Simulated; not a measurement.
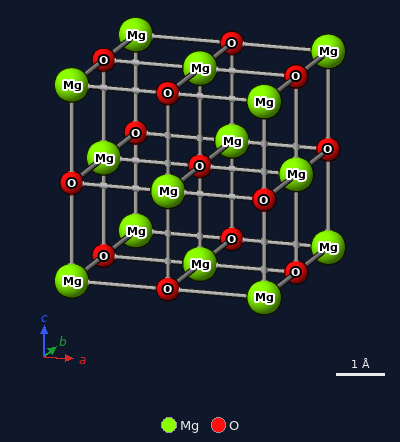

Fig. 1: The input geometry (ball-and-stick view of the cell 4 times as large as that of the calculation, set on its symmetry axes, seen slightly off an axis). Near neighbours in the crystal (not all of them lie inside the picture): Mg has 6 O at 2.15 Å; O has 6 Mg at 2.15 Å.

Geometry relaxation, with input and output: MgO (part 1 of 2)

The run: geometry relaxation of MgO (Fm-3m, 2 atoms in the cell). Method and program: DFT, PBE, PAW with the program's default frozen-core files, scalar-relativistic, no spin polarisation.

The structure was built on a prototype by a generator; it need not be a known phase. It belongs to a series of runs on one base structure; here: bulk cell relaxed.

**Output**
```
Engine: dft, x86_64-unknown-linux-gnu
Pseudopotentials: kind: paw
Pseudopotential: Mg, paw, valence charge 10, recommended cutoff 420 eV (normal), Mg.paw
Pseudopotential: O, paw, valence charge 6, recommended cutoff 420 eV (normal), O.paw
Functional definition: PBE
  parameter kappa = 0.804
  parameter beta = 0.06672455060314922
  exchange = pbe_x(kappa = kappa, mu = beta*pi^2/3)
  correlation = pbe_c(beta = beta)
Crystal: 2 atoms, lattice volume = 20.000 Å³
Basis set: ecut = 420 eV, 387 PW (Γ), exchange–correlation on 48×48×48 points (8 copies of the dense FFT grid, shifted against one another)
Bands: 12, of which v1, the nominal top of the filled ones, is band 8 counted from 1 (7 counted from 0)
Symmetry: 48 space group operations
Space group: Fm-3m (ITA 225), of the structure as read, at distance tolerance 2.7e-5 Å
k-points: 84 of 2197
Non-local potential: Mg, projectors of the file, l = 0: 3, l = 1: 2, l = 2: 1
Non-local potential: O, projectors of the file, l = 0: 2, l = 1: 2, l = 2: 1
PAW form: soft (Blöchl's): semilocal exchange-correlation on the pseudo side does not see the compensation charge
PAW one-centre angular grid: Mg, 110 points (default); XC on 64 Gauss nodes
PAW one-centre angular grid: O, 110 points (default); XC on 64 Gauss nodes
Initial density: superposition of atomic densities (neutral atoms: chi_scale 0, normalization atom), corrected by the library's trained network
Initial wavefunctions: pseudopotential atomic-orbital guess
Functional: x = pbe(κ = 0.804, μ = 0.2195149727645171), c = pbe(β = 0.06672455060314922)
SCF iter   1: F=—  HF=-2494.125573 eV  |F-HF|=—  |Δ(HF+E_count)|=         —  Δρ=9.48e-4  dr2=1.23e-4  ethr=1.77e-3  ⟨swp⟩=6.0  Hψ=5996  notcnv=0
preconditioner: auto → none  [insulator: Δε(μ)=4.113 eV  Ē_g=17.770 eV  σ=0.020 eV  W_gap=1.00  n_scr=8 (ndim 8)  ℏωp=23.5 eV  f_vac=0.000  D(μ)=0.00/eV (n_scr^D=0)  ε∞_Penn≈2.7]
SCF iter   2: F=—  HF=-2494.125954 eV  |F-HF|=—  |Δ(HF+E_count)|=   3.81e-4  Δρ=4.02e-4  dr2=1.31e-5  ethr=7.69e-7  ⟨swp⟩=3.0  Hψ=2649  notcnv=0
SCF iter   3: F=—  HF=-2494.125960 eV  |F-HF|=—  |Δ(HF+E_count)|=   5.90e-6  Δρ=2.03e-4  dr2=2.30e-6  ethr=8.20e-8  ⟨swp⟩=2.1  Hψ=1248  notcnv=0
SCF iter   4: F=—  HF=-2494.125977 eV  |F-HF|=—  |Δ(HF+E_count)|=   1.78e-5  Δρ=4.69e-5  dr2=3.06e-7  ethr=1.44e-8  ⟨swp⟩=2.0  Hψ=1344  notcnv=0
iter 5 did not close the SCF: its close was put off for the readings that it lacked (scf_convergence_deferred on its scf_iter line)
SCF iter   5: F=-2494.125977 eV  HF=-2494.125977 eV  |F-HF|=5.33e-8  |Δ(HF+E_count)|=   1.64e-8  Δρ=2.03e-5  dr2=6.34e-8  ethr=1.92e-9  ⟨swp⟩=1.4  Hψ=1082  notcnv=0
SCF iter   6: F=-2494.125977 eV  HF=-2494.125977 eV  |F-HF|=1.50e-8  |Δ(HF+E_count)|=   1.23e-8  Δρ=1.03e-5  dr2=1.73e-8  ethr=3.96e-10  ⟨swp⟩=3.0  Hψ=3221  notcnv=0
SCF 1 converged in 6 iterations: F = -2494.125977 eV  dr2 = 1.73e-8
  greatest PAW one-centre occupation: 1.000 electrons in one spin orbital (limit 2), on the Mg atom at site 0 (counted from 0), in its partial waves of l = 0
relax step   1: F+E_penalty+E_count = -2494.12597740 eV  Δ(F+E_penalty+E_count) = +0.000e0 eV  max|allowed force component| = 1.137e-29 eV/Å  Δτ_max = 0.0000 Å  P = -5.313 GPa  Ω = 20.000 Å³  (6 SCF iters, dr2 threshold 1.00e-7 eV, accepted)
Crystal: 2 atoms, lattice volume = 19.649 Å³
Initial density: handed on by an earlier stage of this run
Initial wavefunctions: those handed on with the density
iter 1 solved again at ethr=2.57e-6 eV; its pass at ethr=3.10e-3 eV (dr2=4.11e-4 eV) is discarded
SCF iter   1: F=—  HF=-2494.136397 eV  |F-HF|=—  |Δ(HF+E_count)|=         —  Δρ=1.62e-3  dr2=4.02e-4  ethr=2.57e-6  ⟨swp⟩=2.2  Hψ=7221  notcnv=0
preconditioner: auto → none  [insulator: Δε(μ)=4.273 eV  Ē_g=17.969 eV  σ=0.020 eV  W_gap=1.00  n_scr=8 (ndim 8)  ℏωp=23.7 eV  f_vac=0.000  D(μ)=0.00/eV (n_scr^D=0)  ε∞_Penn≈2.7]
SCF iter   2: F=—  HF=-2494.136293 eV  |F-HF|=—  |Δ(HF+E_count)|=   1.03e-4  Δρ=5.82e-4  dr2=5.67e-5  ethr=2.51e-6  ⟨swp⟩=2.5  Hψ=1330  notcnv=0
SCF iter   3: F=—  HF=-2494.136275 eV  |F-HF|=—  |Δ(HF+E_count)|=   1.80e-5  Δρ=1.08e-4  dr2=1.72e-6  ethr=3.54e-7  ⟨swp⟩=2.0  Hψ=1313  notcnv=0
iter 4 did not close the SCF: its close was put off for the readings that it lacked (scf_convergence_deferred on its scf_iter line)
SCF iter   4: F=-2494.136276 eV  HF=-2494.136276 eV  |F-HF|=6.76e-9  |Δ(HF+E_count)|=   6.36e-7  Δρ=9.47e-6  dr2=1.83e-8  ethr=1.08e-8  ⟨swp⟩=2.0  Hψ=1323  notcnv=0
iter 5 did not close the SCF: its close was put off for the readings that it lacked (scf_convergence_deferred on its scf_iter line)
SCF iter   5: F=-2494.136276 eV  HF=-2494.136276 eV  |F-HF|=8.53e-10  |Δ(HF+E_count)|=   1.75e-9  Δρ=2.96e-6  dr2=8.83e-10  ethr=1.14e-10  ⟨swp⟩=2.4  Hψ=1416  notcnv=0
SCF iter   6: F=-2494.136276 eV  HF=-2494.136276 eV  |F-HF|=3.64e-12  |Δ(HF+E_count)|=  3.53e-10  Δρ=1.69e-7  dr2=1.48e-12  ethr=5.52e-12  ⟨swp⟩=1.0  Hψ=3009  notcnv=0
SCF 2 converged in 6 iterations: F = -2494.136276 eV  dr2 = 1.48e-12
relax step   2: F+E_penalty+E_count = -2494.13627578 eV  Δ(F+E_penalty+E_count) = -1.030e-2 eV  max|allowed force component| = 3.106e-30 eV/Å  Δτ_max = 0.0000 Å  P = -2.864 GPa  Ω = 19.649 Å³  energy of the carried Pulay correction = +1.313e-3 eV  (6 SCF iters, dr2 threshold 2.00e-7 eV, accepted)
Crystal: 2 atoms, lattice volume = 19.255 Å³
Basis set: ecut = 420 eV, 339 PW (Γ), exchange–correlation on 48×48×48 points (8 copies of the dense FFT grid, shifted against one another)
iter 1 solved again at ethr=3.33e-6 eV; its pass at ethr=3.10e-3 eV (dr2=5.33e-4 eV) is discarded
SCF iter   1: F=—  HF=-2494.141349 eV  |F-HF|=—  |Δ(HF+E_count)|=         —  Δρ=1.93e-3  dr2=5.61e-4  ethr=3.33e-6  ⟨swp⟩=1.2  Hψ=7327  notcnv=0
preconditioner: auto → none  [insulator: Δε(μ)=4.462 eV  Ē_g=18.199 eV  σ=0.020 eV  W_gap=1.00  n_scr=8 (ndim 8)  ℏωp=23.9 eV  f_vac=0.000  D(μ)=0.00/eV (n_scr^D=0)  ε∞_Penn≈2.7]
SCF iter   2: F=—  HF=-2494.141202 eV  |F-HF|=—  |Δ(HF+E_count)|=   1.48e-4  Δρ=6.84e-4  dr2=7.71e-5  ethr=3.33e-6  ⟨swp⟩=2.5  Hψ=1315  notcnv=0
SCF iter   3: F=—  HF=-2494.141183 eV  |F-HF|=—  |Δ(HF+E_count)|=   1.85e-5  Δρ=1.29e-4  dr2=2.27e-6  ethr=4.82e-7  ⟨swp⟩=2.0  Hψ=1330  notcnv=0
iter 4 did not close the SCF: its close was put off for the readings that it lacked (scf_convergence_deferred on its scf_iter line)
SCF iter   4: F=-2494.141184 eV  HF=-2494.141184 eV  |F-HF|=5.71e-9  |Δ(HF+E_count)|=   8.46e-7  Δρ=1.01e-5  dr2=1.80e-8  ethr=1.42e-8  ⟨swp⟩=2.0  Hψ=1341  notcnv=0
iter 5 did not close the SCF: its close was put off for the readings that it lacked (scf_convergence_deferred on its scf_iter line)
SCF iter   5: F=-2494.141184 eV  HF=-2494.141184 eV  |F-HF|=7.79e-10  |Δ(HF+E_count)|=  9.34e-10  Δρ=2.79e-6  dr2=7.90e-10  ethr=1.13e-10  ⟨swp⟩=2.1  Hψ=1314  notcnv=0
SCF iter   6: F=-2494.141184 eV  HF=-2494.141184 eV  |F-HF|=5.91e-12  |Δ(HF+E_count)|=  3.19e-10  Δρ=1.88e-7  dr2=1.62e-12  ethr=4.93e-12  ⟨swp⟩=1.0  Hψ=3020  notcnv=0
SCF 3 converged in 6 iterations: F = -2494.141184 eV  dr2 = 1.62e-12
relax step   3: F+E_penalty+E_count = -2494.14118434 eV  Δ(F+E_penalty+E_count) = -4.909e-3 eV  max|allowed force component| = 1.504e-30 eV/Å  Δτ_max = 0.0000 Å  P = +0.150 GPa  Ω = 19.255 Å³  energy of the carried Pulay correction = +2.819e-3 eV  (6 SCF iters, dr2 threshold 2.00e-7 eV, accepted)
Crystal: 2 atoms, lattice volume = 19.274 Å³
iter 1 solved again at ethr=9.40e-9 eV; its pass at ethr=3.10e-3 eV (dr2=1.50e-6 eV) is discarded
SCF iter   1: F=—  HF=-2494.141132 eV  |F-HF|=—  |Δ(HF+E_count)|=         —  Δρ=9.64e-5  dr2=1.42e-6  ethr=9.40e-9  ⟨swp⟩=2.6  Hψ=7093  notcnv=0
preconditioner: auto → none  [insulator: Δε(μ)=4.447 eV  Ē_g=18.182 eV  σ=0.020 eV  W_gap=1.00  n_scr=8 (ndim 8)  ℏωp=23.9 eV  f_vac=0.000  D(μ)=0.00/eV (n_scr^D=0)  ε∞_Penn≈2.7]
SCF iter   2: F=—  HF=-2494.141119 eV  |F-HF|=—  |Δ(HF+E_count)|=   1.33e-5  Δρ=3.53e-5  dr2=2.07e-7  ethr=8.85e-9  ⟨swp⟩=2.6  Hψ=1417  notcnv=0
iter 3 did not close the SCF: its close was put off for the readings that it lacked (scf_convergence_deferred on its scf_iter line)
SCF iter   3: F=-2494.141119 eV  HF=-2494.141119 eV  |F-HF|=1.27e-9  |Δ(HF+E_count)|=   2.13e-8  Δρ=6.19e-6  dr2=5.09e-9  ethr=1.29e-9  ⟨swp⟩=2.0  Hψ=1320  notcnv=0
iter 4 did not close the SCF: its close was put off for the readings that it lacked (scf_convergence_deferred on its scf_iter line)
SCF iter   4: F=-2494.141119 eV  HF=-2494.141119 eV  |F-HF|=7.55e-11  |Δ(HF+E_count)|=   2.06e-9  Δρ=8.17e-7  dr2=1.52e-10  ethr=3.18e-11  ⟨swp⟩=2.0  Hψ=1279  notcnv=0
iter 5 did not close the SCF: its close was put off for the readings that it lacked (scf_convergence_deferred on its scf_iter line)
SCF iter   5: F=-2494.141119 eV  HF=-2494.141119 eV  |F-HF|=1.82e-12  |Δ(HF+E_count)|=  1.00e-11  Δρ=2.00e-7  dr2=3.27e-12  ethr=1.00e-12  ⟨swp⟩=2.2  Hψ=1393  notcnv=0
SCF iter   6: F=-2494.141119 eV  HF=-2494.141119 eV  |F-HF|=0.00e0  |Δ(HF+E_count)|=  1.82e-12  Δρ=2.15e-8  dr2=2.93e-14  ethr=1.00e-12  ⟨swp⟩=1.0  Hψ=2352  notcnv=0
SCF 4 converged in 6 iterations: F = -2494.141119 eV  dr2 = 2.93e-14
relax step   4: F+E_penalty+E_count = -2494.14111874 eV  Δ(F+E_penalty+E_count) = +6.560e-5 eV  max|allowed force component| = 2.853e-29 eV/Å  Δτ_max = 0.0000 Å  P = -0.004 GPa  Ω = 19.274 Å³  energy of the carried Pulay correction = +2.745e-3 eV  (6 SCF iters, dr2 threshold 5.66e-8 eV, accepted)
Initial wavefunctions: pseudopotential atomic-orbital guess (no wavefunctions were taken with the density)
iter 1 solved again at ethr=1.27e-7 eV; its pass at ethr=3.10e-3 eV (dr2=2.04e-5 eV) is discarded
SCF iter   1: F=—  HF=-2494.138937 eV  |F-HF|=—  |Δ(HF+E_count)|=         —  Δρ=2.84e-4  dr2=2.23e-6  ethr=1.27e-7  ⟨swp⟩=3.0  Hψ=8688  notcnv=0
preconditioner: auto → none  [insulator: Δε(μ)=4.445 eV  Ē_g=18.182 eV  σ=0.020 eV  W_gap=1.00  n_scr=8 (ndim 8)  ℏωp=23.9 eV  f_vac=0.000  D(μ)=0.00/eV (n_scr^D=0)  ε∞_Penn≈2.7]
SCF iter   2: F=—  HF=-2494.138929 eV  |F-HF|=—  |Δ(HF+E_count)|=   8.35e-6  Δρ=1.30e-4  dr2=3.80e-7  ethr=1.39e-8  ⟨swp⟩=2.0  Hψ=1336  notcnv=0
SCF iter   3: F=—  HF=-2494.138929 eV  |F-HF|=—  |Δ(HF+E_count)|=   3.38e-7  Δρ=1.77e-5  dr2=7.81e-9  ethr=2.38e-9  ⟨swp⟩=2.0  Hψ=1344  notcnv=0
SCF iter   4: F=—  HF=-2494.138929 eV  |F-HF|=—  |Δ(HF+E_count)|=   2.86e-8  Δρ=9.51e-7  dr2=6.02e-11  ethr=4.88e-11  ⟨swp⟩=2.0  Hψ=1344  notcnv=0
iter 5 did not close the SCF: its close was put off for the readings that it lacked (scf_convergence_deferred on its scf_iter line)
SCF iter   5: F=-2494.138929 eV  HF=-2494.138929 eV  |F-HF|=5.91e-12  |Δ(HF+E_count)|=  1.13e-10  Δρ=2.28e-7  dr2=2.86e-12  ethr=1.00e-12  ⟨swp⟩=2.0  Hψ=1680  notcnv=0
SCF iter   6: F=-2494.138929 eV  HF=-2494.138929 eV  |F-HF|=4.55e-13  |Δ(HF+E_count)|=  7.28e-12  Δρ=9.53e-9  dr2=9.24e-15  ethr=1.00e-12  ⟨swp⟩=3.7  Hψ=3779  notcnv=0
SCF 5 converged in 6 iterations: F = -2494.138929 eV  dr2 = 9.24e-15
relax step   5: F+E_penalty+E_count = -2494.13892855 eV  Δ(F+E_penalty+E_count) = +2.190e-3 eV  max|allowed force component| = 2.656e-29 eV/Å  Δτ_max = 0.0000 Å  P = -0.238 GPa  Ω = 19.274 Å³  stress off target by 2.38e-1 GPa  SCF on the basis re-selected at this cell (its energy is not comparable with the rows above)  (6 SCF iters)
basis re-selected at this cell: Δ(F+E_penalty+E_count) = +2.190e-3 eV, ΔP = -0.234 GPa vs the last step (what re-selecting the basis moved, of the pressure what is left beyond the Pulay correction that the steps carried, after the strain that the cell walked since its last selection, with what the two solves' SCF thresholds leave and, on support functions, any second-order correction that the steps lacked; it is no measure of the basis error at this ecutwfc). This SCF's stress stands 2.38e-1 GPa from its target on what of the cell is left free (relax.cell.stress_tol is 5.00e-2 GPa) and its largest allowed force component is 2.66e-29 eV/Å (relax.f_tol is 5.00e-3 eV/Å): not within both, so this SCF does not close the relaxation
Crystal: 2 atoms, lattice volume = 19.244 Å³
iter 1 solved again at ethr=2.33e-8 eV; its pass at ethr=3.10e-3 eV (dr2=3.73e-6 eV) is discarded
```

The run behind this (2 atoms in its input) took 2.6 s of wall time on 3 threads of Intel Xeon Platinum 8488C (Sapphire Rapids), with a peak memory of 0.32 GiB. Command: `dft run input.yaml --threads 3 --pin off --max-ram 8192MiB --backend cpu --events-out ev --progress --plain --runs-dir out`. The host was shared with other jobs. The program was a development build.
